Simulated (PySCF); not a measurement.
## Two runs on C$_{3}$H$_{7}$FOSi

System: C$_{3}$H$_{7}$FOSi.
Method of run 1: GIAO PBE0/6-311+G(2d,p) NMR shielding, non-relativistic, gas phase (PySCF 2.14.0).

The geometry comes from this level: PBE0-D3(BJ)/def2-SVP. Text and figures count atoms from 1; the logs count them from 0 in places.

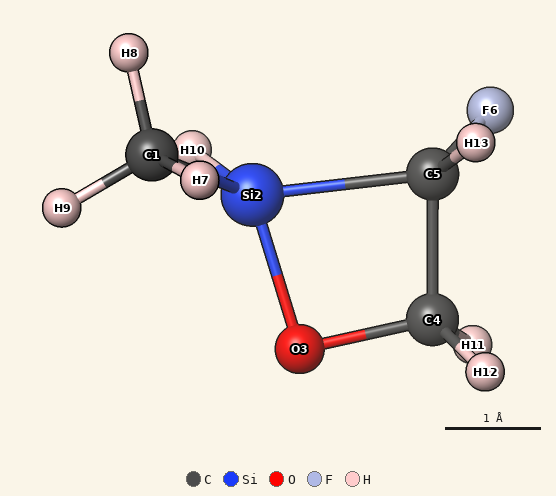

The structure as given in the input (ball-and-stick view, seen at a tilt; atoms are numbered from 1 in the order of the input). Bond lengths as drawn: C–C 1.54 Å, C–F 1.37 Å, C–H 1.10 Å, C–O 1.43 Å, C–Si 1.86 to 1.91 Å, H–Si 1.49 Å and O–Si 1.70 Å.

**Input file, run 1**
```
{"job": {"kind": "nmr", "xc": "PBE0", "basis": "6-311+G(2d,p)", "pop": true}, "charge": 0, "multiplicity": 1}
C      1.941078     0.203815     1.093671
Si     0.711739    -0.580670    -0.062511
O      0.239339     0.430527    -1.342389
C     -1.161330     0.335567    -1.054401
C     -1.166815    -0.462482     0.265154
F     -1.911586    -1.616140     0.212144
H      1.563936     1.161125     1.483015
H      2.166430    -0.461328     1.941851
H      2.885188     0.399651     0.560322
H      1.172213    -1.934159    -0.492773
H     -1.701429    -0.232271    -1.832705
H     -1.603087     1.344226    -0.983266
H     -1.501684     0.132878     1.131242
```

The first line tells a small driver script what to run in PySCF; the rest is the geometry in Å.

Launched with:
```bash
OMP_NUM_THREADS=1 python <driver script> task.json out
```

Hardware: 1 CPU thread, shared host.

**Output (run 1)**
```
coarse grid: 11400 points
cycle   1  E = -582.6302872413  dE =  6.505e-01  |g| = 8.225e-01  |ddm| = 2.978e+00
cycle   2  E = -582.4105274666  dE =  2.198e-01  |g| = 1.371e+00  |ddm| = 1.802e+00
cycle   3  E = -582.7481295963  dE = -3.376e-01  |g| = 1.415e-01  |ddm| = 1.367e+00
cycle   4  E = -582.7515275753  dE = -3.398e-03  |g| = 5.980e-02  |ddm| = 1.394e-01
cycle   5  E = -582.7521702115  dE = -6.426e-04  |g| = 1.396e-02  |ddm| = 4.346e-02
cycle   6  E = -582.7521960901  dE = -2.588e-05  |g| = 5.158e-03  |ddm| = 1.016e-02
cycle   7  E = -582.7522012535  dE = -5.163e-06  |g| = 3.605e-04  |ddm| = 3.686e-03
final grid: 105968 points
cycle   8  E = -582.7629080377  dE = -4.251e-05  |g| = 1.050e-02  |ddm| = 4.049e-02
cycle   9  E = -582.7628798274  dE =  2.821e-05  |g| = 1.625e-02  |ddm| = 1.646e-02
cycle  10  E = -582.7629286670  dE = -4.884e-05  |g| = 1.633e-03  |ddm| = 1.124e-02
cycle  11  E = -582.7629291877  dE = -5.207e-07  |g| = 2.755e-04  |ddm| = 1.368e-03
cycle  12  E = -582.7629292025  dE = -1.479e-08  |g| = 1.104e-04  |ddm| = 2.819e-04
cycle  13  E = -582.7629292042  dE = -1.723e-09  |g| = 3.297e-05  |ddm| = 7.826e-05
cycle  14  E = -582.7629292044  dE = -1.760e-10  |g| = 4.159e-06  |ddm| = 2.804e-05
converged SCF energy = -582.7629292044

GIAO shielding tensors (ppm)
atom      isotropic    diamagn.    paramagn.     s11        s22        s33       span
  0 C      185.412     245.693     -60.281    174.463    188.453    193.320     18.857
  1 Si     302.107     876.890    -574.783    241.778    296.169    368.372    126.594
  2 O      284.974     379.872     -94.898    244.146    272.122    338.655     94.510
  3 C      109.451     239.855    -130.403     80.218     97.318    150.818     70.600
  4 C       95.017     249.152    -154.135     53.607     88.445    142.999     89.392
  5 F      411.757     461.710     -49.952    362.333    385.850    487.090    124.757
  6 H       30.951      29.652       1.300     27.292     29.160     36.402      9.110
  7 H       31.333      28.642       2.691     28.023     28.129     37.846      9.823
  8 H       30.904      28.596       2.308     27.456     28.224     37.032      9.576
  9 H       25.409      27.931      -2.521     22.767     24.459     29.001      6.234
 10 H       26.849      29.696      -2.847     23.955     25.932     30.660      6.705
 11 H       26.682      30.361      -3.679     23.275     25.836     30.937      7.662
 12 H       26.260      31.373      -5.113     23.348     25.513     29.919      6.571
```

For run 2 the input was changed thus:
```diff
-"basis": "6-311+G(2d,p)"
+"basis": "6-31G*"
```

What does this change do to the results?

The total energy of run 2 is 83.0 kcal/mol higher, which measures the change of settings and not a stability. The HOMO goes from −7.85 to −7.54 eV. The LUMO goes from −0.18 to 0.46 eV. The dipole moment goes from 2.07 to 1.99 D. Of all shieldings, the largest change is that of Si2, by +63.1 ppm. Diffuse functions give room to the loosely bound empty orbitals, which lowers the LUMO. The number of SCF iterations is the same. The basis functions go from 212 to 102.

**Output (run 2)**
```
coarse grid: 11400 points
cycle   1  E = -582.5490096578  dE =  6.641e-01  |g| = 8.040e-01  |ddm| = 3.208e+00
cycle   2  E = -582.3685063521  dE =  1.805e-01  |g| = 1.266e+00  |ddm| = 1.772e+00
cycle   3  E = -582.6706117591  dE = -3.021e-01  |g| = 1.279e-01  |ddm| = 1.200e+00
cycle   4  E = -582.6737790711  dE = -3.167e-03  |g| = 4.431e-02  |ddm| = 1.387e-01
cycle   5  E = -582.6741606992  dE = -3.816e-04  |g| = 1.043e-02  |ddm| = 3.896e-02
cycle   6  E = -582.6741800661  dE = -1.937e-05  |g| = 3.503e-03  |ddm| = 1.062e-02
cycle   7  E = -582.6741827290  dE = -2.663e-06  |g| = 2.882e-04  |ddm| = 2.945e-03
final grid: 105968 points
cycle   8  E = -582.6305998614  dE = -1.206e-05  |g| = 1.019e-02  |ddm| = 1.594e-02
cycle   9  E = -582.6305759501  dE =  2.391e-05  |g| = 1.521e-02  |ddm| = 1.840e-02
cycle  10  E = -582.6306218537  dE = -4.590e-05  |g| = 1.314e-03  |ddm| = 1.118e-02
cycle  11  E = -582.6306222316  dE = -3.779e-07  |g| = 1.689e-04  |ddm| = 1.231e-03
cycle  12  E = -582.6306222359  dE = -4.218e-09  |g| = 9.616e-05  |ddm| = 2.265e-04
cycle  13  E = -582.6306222374  dE = -1.508e-09  |g| = 1.752e-05  |ddm| = 7.826e-05
cycle  14  E = -582.6306222374  dE = -6.480e-11  |g| = 4.088e-06  |ddm| = 1.867e-05
converged SCF energy = -582.6306222374

GIAO shielding tensors (ppm)
atom      isotropic    diamagn.    paramagn.     s11        s22        s33       span
  0 C      192.747     252.250     -59.502    182.474    195.473    200.295     17.822
  1 Si     365.203     880.753    -515.550    310.370    354.195    431.044    120.674
  2 O      299.523     392.595     -93.073    263.674    284.636    350.259     86.585
  3 C      120.320     246.752    -126.432     91.295    110.080    159.584     68.288
  4 C      107.263     247.411    -140.149     69.686    101.572    150.530     80.844
  5 F      421.636     467.924     -46.288    378.293    395.769    490.845    112.552
  6 H       31.505      30.158       1.347     27.349     29.781     37.384     10.034
  7 H       31.893      28.781       3.112     28.270     28.819     38.590     10.320
  8 H       31.420      28.635       2.785     27.656     28.873     37.731     10.075
  9 H       25.883      29.238      -3.354     22.976     24.817     29.857      6.881
 10 H       27.147      28.904      -1.757     23.829     26.372     31.240      7.411
 11 H       27.098      29.057      -1.960     23.378     26.254     31.661      8.282
 12 H       26.766      29.349      -2.583     23.434     26.593     30.271      6.837
```

**The two runs side by side**

```tsv
quantity	run 1	run 2
outcome	converged	converged
total energy (hartree)	−582.762929	−582.630622
HOMO (eV)	−7.85	−7.54
LUMO (eV)	−0.18	0.46
dipole moment (D)	2.07	1.99
shielding of C1 (ppm)	185.4	192.7
shielding of Si2 (ppm)	302.1	365.2
shielding of O3 (ppm)	285.0	299.5
shielding of C4 (ppm)	109.5	120.3
shielding of C5 (ppm)	95.0	107.3
shielding of F6 (ppm)	411.8	421.6
shielding of H8 (ppm)	31.3	31.9
SCF iterations	14	14
basis functions	212	102
wall time (shared host)	30 s	11 s
```

Hardware for the timed runs behind this: one thread of Arm Neoverse V1. The machines were shared with other jobs.
